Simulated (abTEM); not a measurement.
# Simulated microscope pictures of Ni₃Pt along [001]

Ni₃Pt (space group Pm3̄m, No. 221), with a = 3.666 Å. Multislice simulation (abTEM) with 300 keV electrons focused to a probe of 18 mrad half-angle, through 29 Å of crystal along [001], with the atoms at rest. The potential is that of free atoms plus the change by bonding from a density by PBE in GPAW (a 450 eV cutoff and 6 × 6 × 6 k-points). The annular bright-field detector collects from 9 to 18 mrad.

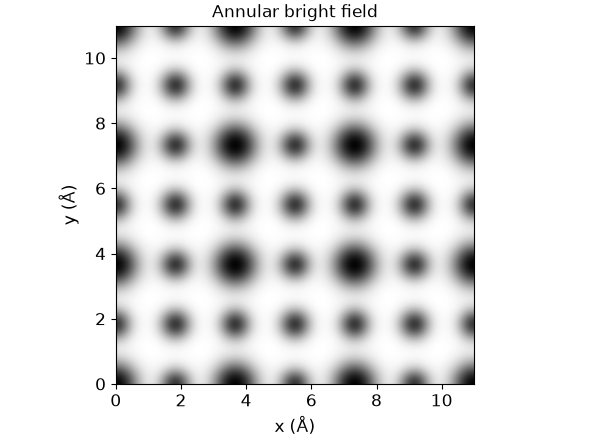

In the annular bright field atoms are dark: the Pt column lies about 43 % under the open gap and Ni about 35 %.

The structure is taken as given: this run doesn't tell whether it is the form that the compound takes at room conditions.

Measured cost: 16 s on 1 thread of Arm Neoverse N1, shared host (abTEM, STEM image, Ni3Pt).
